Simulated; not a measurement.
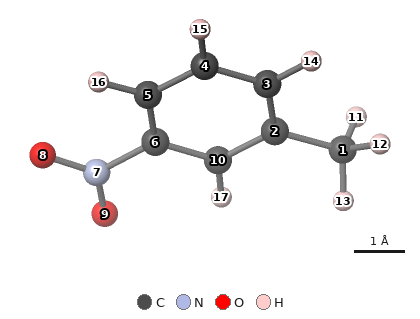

Figure 1. The input geometry (ball-and-stick view, seen at a tilt; atoms are numbered from 1 in the order of the input). Bond lengths as drawn: C–C 1.38 to 1.50 Å, C–H 1.08 to 1.09 Å, C–N 1.44 Å and N–O 1.21 Å.

Geometry relaxation, with input and output: C7H7NO2

System: C7H7NO2, SMILES Cc1cccc([N+](=O)[O-])c1.
Method: RKS PBE-D4/def2-SVP.

The geometry comes from this level: GFN2-xTB. Figures and captions count atoms from 1; the log counts them from 0 in places.

**Output**
```
The last accepted step is kept in [file] (removed where the run ends without a failure and the disk answers)
Engine: dft, x86_64-unknown-linux-gnu
Functional definition: PBE
  parameter kappa = 0.804
  parameter beta = 0.06672455060314922
  exchange = pbe_x(kappa = kappa, mu = beta*pi^2/3)
  correlation = pbe_c(beta = beta)
1970 factors; their error is unknown
mean field evaluation 1: about -12915.1011 eV, gradient 8.0e1 eV
mean field evaluation 2: about -12892.9069 eV, gradient 1.3e2 eV
mean field evaluation 4: about -12929.9055 eV, gradient 1.2e1 eV
mean field evaluation 8: about -12930.2996 eV, gradient 3.4e-1 eV
mean field evaluation 16: about -12930.1802 eV, gradient 2.0e-3 eV
mean field -12930.18021498 eV, -475.1753585096 hartree, gradient 5.4e-5 eV, S^2 0.000000; 0 other end points of the search recorded, 0 dependent functions left out
the calculation of the forces begins
reference -12930.18024847 eV, -475.1753597405 hartree; 36, 36 occupied and 139, 139 virtual orbitals, 1970 factors
relax step   1: F+E_penalty+E_count = -12930.66739041 eV  Δ(F+E_penalty+E_count) = +0.000e0 eV  max|allowed force component| = 1.603e0 eV/Å  Δτ_max = 0.0000 Å  (35 SCF iters, accepted)
these checks for a lower state are left out or cut short: starts, cluster_reference, orbital_swaps, neighbouring_geometries, increment
1970 factors; their error is unknown
mean field -12930.32731454 eV, -475.1807643187 hartree, gradient 2.1e-5 eV, S^2 0.000000; 0 other end points of the search recorded, 0 dependent functions left out
the calculation of the forces begins
reference -12930.32734839 eV, -475.1807655628 hartree; 36, 36 occupied and 139, 139 virtual orbitals, 1970 factors
relax step   2: F+E_penalty+E_count = -12930.80956939 eV  Δ(F+E_penalty+E_count) = -1.422e-1 eV  max|allowed force component| = 4.167e-1 eV/Å  Δτ_max = 0.0398 Å  (36 SCF iters, accepted)
these checks for a lower state are left out or cut short: starts, cluster_reference, orbital_swaps, neighbouring_geometries, increment
1970 factors; their error is unknown
mean field evaluation 32: about -12930.4674 eV, gradient 4.8e-3 eV
mean field -12930.34431342 eV, -475.1813890159 hartree, gradient 2.4e-5 eV, S^2 0.000000; 0 other end points of the search recorded, 0 dependent functions left out
the calculation of the forces begins
reference -12930.34434740 eV, -475.1813902648 hartree; 36, 36 occupied and 139, 139 virtual orbitals, 1970 factors
relax step   3: F+E_penalty+E_count = -12930.82460893 eV  Δ(F+E_penalty+E_count) = -1.504e-2 eV  max|allowed force component| = 1.790e-1 eV/Å  Δτ_max = 0.0157 Å  (36 SCF iters, accepted)
these checks for a lower state are left out or cut short: starts, cluster_reference, orbital_swaps, neighbouring_geometries, increment
1970 factors; their error is unknown
mean field -12930.34505822 eV, -475.1814163869 hartree, gradient 2.4e-5 eV, S^2 0.000000; 0 other end points of the search recorded, 0 dependent functions left out
the calculation of the forces begins
reference -12930.34509220 eV, -475.1814176356 hartree; 36, 36 occupied and 139, 139 virtual orbitals, 1970 factors
relax step   4: F+E_penalty+E_count = -12930.82519214 eV  Δ(F+E_penalty+E_count) = -5.832e-4 eV  max|allowed force component| = 1.005e-1 eV/Å  Δτ_max = 0.0053 Å  (36 SCF iters, accepted)
these checks for a lower state are left out or cut short: starts, cluster_reference, orbital_swaps, neighbouring_geometries, increment
1970 factors; their error is unknown
mean field -12930.34533872 eV, -475.1814266950 hartree, gradient 2.5e-5 eV, S^2 0.000000; 0 other end points of the search recorded, 0 dependent functions left out
the calculation of the forces begins
reference -12930.34537269 eV, -475.1814279436 hartree; 36, 36 occupied and 139, 139 virtual orbitals, 1970 factors
relax step   5: F+E_penalty+E_count = -12930.82542806 eV  Δ(F+E_penalty+E_count) = -2.359e-4 eV  max|allowed force component| = 4.979e-2 eV/Å  Δτ_max = 0.0053 Å  (35 SCF iters, accepted)
these checks for a lower state are left out or cut short: starts, cluster_reference, orbital_swaps, neighbouring_geometries, increment
1970 factors; their error is unknown
mean field -12930.34534392 eV, -475.1814268862 hartree, gradient 2.4e-5 eV, S^2 0.000000; 0 other end points of the search recorded, 0 dependent functions left out
the calculation of the forces begins
reference -12930.34537790 eV, -475.1814281349 hartree; 36, 36 occupied and 139, 139 virtual orbitals, 1970 factors
relax step   6: F+E_penalty+E_count = -12930.82554008 eV  Δ(F+E_penalty+E_count) = -1.120e-4 eV  max|allowed force component| = 7.089e-3 eV/Å  Δτ_max = 0.0041 Å  (36 SCF iters, accepted)
1970 factors; their error is unknown
mean field evaluation 64: about -12930.3453 eV, gradient 2.4e-5 eV
```

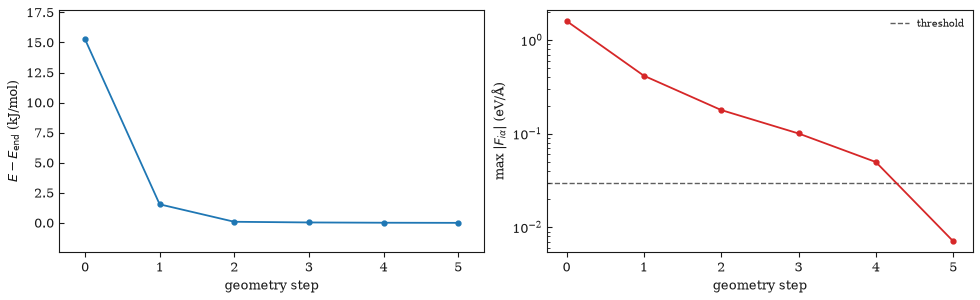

Figure 2. Progress of the relaxation, step by step (the first geometry is step 0 here and step 1 in the log).

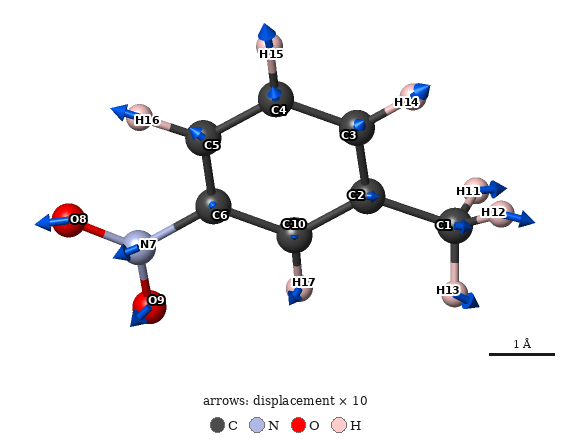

Figure 3. The starting structure with the displacements as blue arrows, magnified 10 times (ball-and-stick view, seen at a tilt). The two geometries are laid on each other by the best rigid fit. The largest move after the best rigid fit is that of H12, 0.055 Å. By element the largest moves are H 0.055 Å, O 0.054 Å, N 0.045 Å, C 0.029 Å. Among the contacts that change: C6–N7 1.441 → 1.486 Å, C1–H11 1.090 → 1.111 Å, C2–C10 1.387 → 1.407 Å, C10–H17 1.080 → 1.099 Å. The energy falls by 15.3 kJ/mol in 5 geometry steps. Largest force component: 1.6 eV/Å at the start, 0.0071 eV/Å at the end. (Atoms are counted from 1 in the order of the input.)

```
mean field -12930.34534392 eV, -475.1814268862 hartree, gradient 2.4e-5 eV, S^2 0.000000; 1 other end points of the search recorded, 0 dependent functions left out
the calculation of the forces begins
reference -12930.34537790 eV, -475.1814281349 hartree; 36, 36 occupied and 139, 139 virtual orbitals, 1970 factors
Total energy: -12930.82557406 eV, -475.1990750182 hartree
Atom 0 at    -3.239803    -0.494846     0.129364 Å, force     0.000640    -0.001488    -0.000258 eV/Å
Atom 1 at    -1.872032     0.138973     0.119729 Å, force     0.001443    -0.005465    -0.002104 eV/Å
Atom 2 at    -1.708617     1.527293     0.317634 Å, force    -0.000734     0.001135     0.000835 eV/Å
Atom 3 at    -0.435894     2.119407     0.340040 Å, force     0.001849    -0.000116    -0.000209 eV/Å
Atom 4 at     0.712150     1.337346     0.162052 Å, force     0.000021    -0.000507    -0.000364 eV/Å
Atom 5 at     0.542763    -0.037964    -0.037365 Å, force     0.005568     0.007089     0.000743 eV/Å
Atom 6 at     1.747483    -0.885750    -0.235099 Å, force    -0.000797    -0.005011    -0.000642 eV/Å
Atom 7 at     2.843498    -0.327079    -0.204032 Å, force    -0.000262    -0.002647    -0.000497 eV/Å
Atom 8 at     1.570627    -2.090244    -0.416161 Å, force    -0.002981     0.002120     0.000433 eV/Å
Atom 9 at    -0.717821    -0.644924    -0.062548 Å, force     0.000855    -0.000340     0.000248 eV/Å
Atom 10 at    -3.523971    -0.804194     1.158233 Å, force    -0.001486     0.003581     0.000313 eV/Å
Atom 11 at    -4.018035     0.207830    -0.227452 Å, force    -0.001190    -0.000126     0.002115 eV/Å
Atom 12 at    -3.273005    -1.402653    -0.503885 Å, force     0.001126     0.001242    -0.001295 eV/Å
Atom 13 at    -2.601407     2.157677     0.454686 Å, force    -0.001011    -0.000322     0.000172 eV/Å
Atom 14 at    -0.338572     3.204524     0.494225 Å, force    -0.001205    -0.000417    -0.000232 eV/Å
Atom 15 at     1.726189     1.757663     0.168661 Å, force    -0.003021     0.002870     0.001108 eV/Å
Atom 16 at    -0.775003    -1.729649    -0.228441 Å, force     0.001186    -0.001599    -0.000367 eV/Å
Dipole moment:    -0.817554     0.443577     0.127310 e Å
```

**Trajectory as extended XYZ (Å, eV, eV/Å), 6 frames, from step=1 to step=6**
```
17
Properties=species:S:1:pos:R:3:forces:R:3 step=1 energy=-12930.66739
C    -3.2122   -0.4864    0.1249    0.4281   0.1882  -0.0027
C    -1.8528    0.1382    0.1220   -0.5178  -0.1781  -0.0295
C    -1.6966    1.5078    0.3193   -0.0789   0.1105   0.0179
C    -0.4414    2.0944    0.3354   -0.0308   0.0904   0.0269
C     0.6898    1.3217    0.1547    0.2713  -0.0423  -0.0188
C     0.5375   -0.0453   -0.0398   -0.5991   0.4332   0.1154
N     1.7071   -0.8665   -0.2281   -0.0009   0.0066  -0.0011
O     2.7901   -0.3211   -0.1977    1.4303   0.8047   0.0502
O     1.5406   -2.0550   -0.4046   -0.3042  -1.6034  -0.2351
C    -0.7176   -0.6388   -0.0573    0.1740  -0.1360  -0.0354
H    -3.4764   -0.7901    1.1381   -0.2613  -0.2298   0.6097
H    -3.9640    0.2187   -0.2214   -0.5332   0.3767  -0.2021
H    -3.2343   -1.3704   -0.5069   -0.1015  -0.5741  -0.3754
H    -2.5737    2.1228    0.4596   -0.6169   0.4345   0.0895
H    -0.3468    3.1585    0.4867    0.0821   0.7575   0.1052
H     1.6799    1.7497    0.1587    0.6536   0.2336  -0.0036
H    -0.7906   -1.7047   -0.2140    0.0051  -0.6722  -0.1111
17
Properties=species:S:1:pos:R:3:forces:R:3 step=2 energy=-12930.80957
C    -3.2318   -0.4935    0.1287    0.1721   0.0782  -0.0120
C    -1.8654    0.1393    0.1186   -0.1674  -0.0560   0.0048
C    -1.7055    1.5222    0.3171   -0.0134   0.0400   0.0034
C    -0.4369    2.1118    0.3387   -0.0308   0.0080  -0.0031
C     0.7053    1.3314    0.1596    0.1326   0.0006   0.0003
C     0.5467   -0.0437   -0.0387   -0.4167   0.2859   0.0683
N     1.7327   -0.8783   -0.2310    0.2537  -0.1837  -0.0508
O     2.8285   -0.3262   -0.1996    0.3021   0.2084   0.0190
O     1.5606   -2.0803   -0.4121   -0.0999  -0.3529  -0.0484
C    -0.7165   -0.6422   -0.0620    0.0682  -0.0773  -0.0223
H    -3.5059   -0.8035    1.1532   -0.0775  -0.0666   0.1749
H    -4.0030    0.2112   -0.2205   -0.1553   0.1034  -0.0566
H    -3.2629   -1.3922   -0.5070   -0.0309  -0.1634  -0.1048
H    -2.5945    2.1482    0.4537   -0.1584   0.1138   0.0260
H    -0.3391    3.1911    0.4917    0.0231   0.1960   0.0277
H     1.7106    1.7593    0.1660    0.1762   0.0448  -0.0004
H    -0.7842   -1.7213   -0.2268    0.0223  -0.1792  -0.0261
17
Properties=species:S:1:pos:R:3:forces:R:3 step=3 energy=-12930.82461
C    -3.2387   -0.4958    0.1297    0.0163   0.0096   0.0030
C    -1.8710    0.1395    0.1194   -0.0186   0.0105  -0.0096
C    -1.7090    1.5282    0.3159    0.0117  -0.0035   0.0031
C    -0.4358    2.1196    0.3379   -0.0209  -0.0148   0.0108
C     0.7115    1.3367    0.1624    0.0475  -0.0042  -0.0130
C     0.5465   -0.0400   -0.0385   -0.1772   0.1240   0.0243
N     1.7443   -0.8845   -0.2353    0.1790  -0.1353  -0.0022
O     2.8434   -0.3296   -0.2014   -0.0461   0.0163  -0.0047
O     1.5684   -2.0903   -0.4164   -0.0269   0.0396  -0.0020
C    -0.7170   -0.6436   -0.0636    0.0247  -0.0347   0.0023
H    -3.5196   -0.8084    1.1583   -0.0042  -0.0017   0.0022
H    -4.0183    0.2078   -0.2222   -0.0011   0.0004  -0.0001
H    -3.2727   -1.4010   -0.5070    0.0007  -0.0007  -0.0003
H    -2.6021    2.1580    0.4537    0.0000   0.0012  -0.0031
H    -0.3370    3.2044    0.4923   -0.0023   0.0029  -0.0010
H     1.7239    1.7610    0.1719    0.0033  -0.0104  -0.0042
H    -0.7783   -1.7285   -0.2275    0.0139   0.0008  -0.0055
17
Properties=species:S:1:pos:R:3:forces:R:3 step=4 energy=-12930.82519
C    -3.2394   -0.4954    0.1296   -0.0026   0.0008  -0.0043
C    -1.8718    0.1393    0.1188   -0.0002   0.0072   0.0116
C    -1.7092    1.5279    0.3171    0.0069  -0.0033  -0.0038
C    -0.4360    2.1197    0.3404   -0.0100  -0.0018  -0.0154
C     0.7119    1.3377    0.1619    0.0226  -0.0071   0.0102
C     0.5446   -0.0385   -0.0366   -0.0567   0.0374   0.0315
N     1.7469   -0.8867   -0.2312    0.0725  -0.0427  -0.1005
O     2.8446   -0.3297   -0.2042   -0.0427  -0.0031   0.0323
O     1.5695   -2.0910   -0.4182   -0.0132   0.0364   0.0376
C    -0.7173   -0.6443   -0.0619    0.0104  -0.0150  -0.0102
H    -3.5214   -0.8077    1.1584    0.0030   0.0030  -0.0066
H    -4.0191    0.2081   -0.2231    0.0045  -0.0038   0.0018
H    -3.2735   -1.4013   -0.5067    0.0002   0.0051   0.0037
H    -2.6025    2.1584    0.4522    0.0062  -0.0044   0.0034
H    -0.3380    3.2051    0.4931   -0.0032  -0.0064   0.0017
H     1.7251    1.7606    0.1690   -0.0044  -0.0073   0.0004
H    -0.7759   -1.7290   -0.2291    0.0068   0.0052   0.0065
17
Properties=species:S:1:pos:R:3:forces:R:3 step=5 energy=-12930.82543
C    -3.2397   -0.4950    0.1295   -0.0100  -0.0042  -0.0021
C    -1.8722    0.1390    0.1193    0.0076   0.0031   0.0130
C    -1.7091    1.5275    0.3178    0.0017  -0.0021  -0.0037
C    -0.4363    2.1198    0.3405    0.0006   0.0043  -0.0078
C     0.7122    1.3383    0.1616    0.0009  -0.0036   0.0040
C     0.5429   -0.0371   -0.0370    0.0287  -0.0174  -0.0194
N     1.7480   -0.8869   -0.2364   -0.0035  -0.0036   0.0498
O     2.8451   -0.3301   -0.2017   -0.0244   0.0004  -0.0167
O     1.5700   -2.0917   -0.4153   -0.0061   0.0259  -0.0130
C    -0.7175   -0.6446   -0.0618   -0.0009   0.0002  -0.0118
H    -3.5226   -0.8071    1.1581    0.0033   0.0028  -0.0060
H    -4.0190    0.2086   -0.2237    0.0043  -0.0030   0.0013
H    -3.2738   -1.4009   -0.5067    0.0000   0.0043   0.0032
H    -2.6023    2.1579    0.4536    0.0045  -0.0034   0.0020
H    -0.3391    3.2052    0.4937   -0.0027  -0.0058   0.0014
H     1.7258    1.7599    0.1673   -0.0045  -0.0021   0.0013
H    -0.7740   -1.7294   -0.2291    0.0005   0.0041   0.0046
17
Properties=species:S:1:pos:R:3:forces:R:3 step=6 energy=-12930.82554
C    -3.2398   -0.4948    0.1294    0.0006  -0.0015  -0.0003
C    -1.8720    0.1390    0.1197    0.0014  -0.0055  -0.0021
C    -1.7086    1.5273    0.3176   -0.0007   0.0011   0.0008
C    -0.4359    2.1194    0.3400    0.0018  -0.0001  -0.0002
C     0.7121    1.3373    0.1621    0.0000  -0.0005  -0.0004
C     0.5428   -0.0380   -0.0374    0.0056   0.0071   0.0007
N     1.7475   -0.8858   -0.2351   -0.0008  -0.0050  -0.0006
O     2.8435   -0.3271   -0.2040   -0.0003  -0.0026  -0.0005
O     1.5706   -2.0902   -0.4162   -0.0030   0.0021   0.0004
C    -0.7178   -0.6449   -0.0625    0.0009  -0.0003   0.0002
H    -3.5240   -0.8042    1.1582   -0.0015   0.0036   0.0003
H    -4.0180    0.2078   -0.2275   -0.0012  -0.0001   0.0021
H    -3.2730   -1.4027   -0.5039    0.0011   0.0012  -0.0013
H    -2.6014    2.1577    0.4547   -0.0010  -0.0003   0.0002
H    -0.3386    3.2045    0.4942   -0.0012  -0.0004  -0.0002
H     1.7262    1.7577    0.1687   -0.0030   0.0029   0.0011
H    -0.7750   -1.7296   -0.2284    0.0012  -0.0016  -0.0004
```

The run was set up as follows.

**The input**
```yaml
crystal:
  periodic: [false, false, false]
  atoms:
    - { symbol: C, position_ang: [-3.21224, -0.48637, 0.12492] }
    - { symbol: C, position_ang: [-1.85277, 0.13821, 0.12195] }
    - { symbol: C, position_ang: [-1.69663, 1.50778, 0.31932] }
    - { symbol: C, position_ang: [-0.44135, 2.0944, 0.33539] }
    - { symbol: C, position_ang: [0.68981, 1.32172, 0.15469] }
    - { symbol: C, position_ang: [0.53746, -0.04532, -0.03976] }
    - { symbol: "N", position_ang: [1.70711, -0.86645, -0.22811] }
    - { symbol: O, position_ang: [2.79009, -0.32113, -0.19772] }
    - { symbol: O, position_ang: [1.54055, -2.05497, -0.40464] }
    - { symbol: C, position_ang: [-0.71764, -0.63881, -0.05726] }
    - { symbol: H, position_ang: [-3.47639, -0.79011, 1.13814] }
    - { symbol: H, position_ang: [-3.96395, 0.21866, -0.22143] }
    - { symbol: H, position_ang: [-3.2343, -1.37045, -0.50686] }
    - { symbol: H, position_ang: [-2.57372, 2.12278, 0.45962] }
    - { symbol: H, position_ang: [-0.34679, 3.15849, 0.48669] }
    - { symbol: H, position_ang: [1.67987, 1.74971, 0.15872] }
    - { symbol: H, position_ang: [-0.79056, -1.70473, -0.21402] }
basis:
  gaussian: { orbitals: def2-SVP }
hamiltonian:
  xc: pbe
  dispersion: d4
relax:
  f_tol: 0.03
  max_steps: 200
```

Run as:
```bash
dft run input.yaml --threads 4 --pin off --max-ram 10240MiB --backend cpu --events-out ev --progress --plain --runs-dir out
```

**Key numbers**

- outcome: converged
- total energy: −12930.8256 eV
- mean-field energy: −12930.3454 eV
- SCF solution under orbital rotations: stable
- largest force (length of the vector) at the end: 0.009 eV/Å
- hardware: 4 threads of AMD EPYC (Zen 5), 64 GiB of memory available, shared host
- wall time: 7.6 s (CPU time 28 s)
- peak memory: 0.28 GiB
